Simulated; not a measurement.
# Distances in amorphous 68Al₂O₃–32CaO (mol %)

Amorphous 68Al₂O₃–32CaO (mol %) at 3.24 g/cm³. 113 atoms were held at 4000 K as a melt, then quenched to 300 K at 50 K/ps, with the pair potential of Pedone and co-workers (2006). After that the atoms were relaxed with PBE in the fixed cell. At this density PBE finds a pressure of 4.3 GPa: the cell would rather grow. g(r) compares the number of pairs at each distance with that of a uniform spread of atoms; distances are smeared by 0.05 Å.

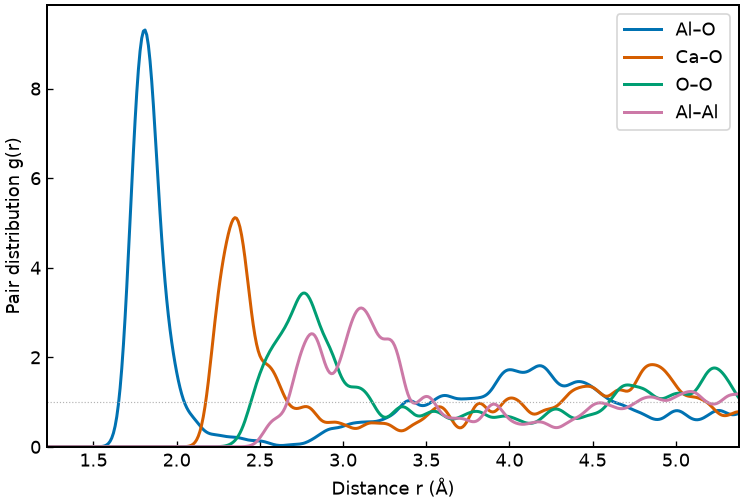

g(r) of Al–O peaks at 1.8 Å. Counted to 2.7 Å, an Al atom has 4.9 O neighbours on average. g(r) of Ca–O peaks at 2.3 Å. Counted to 3.1 Å, a Ca atom has 7.0 O neighbours on average, and 0.1 Å less or more makes that 6.8 or 7.3. The curves end at 5.4 Å, half the width of the periodic box.

Unless a measurement is named, the values are calculated.

Cost of the run (relaxation of atoms, PBE, Ca9Al38O66, 113 atoms, k-mesh 1×1×1, cutoff 420 eV): 1.7 min of wall time on 4 threads of Arm Neoverse V2, shared host.
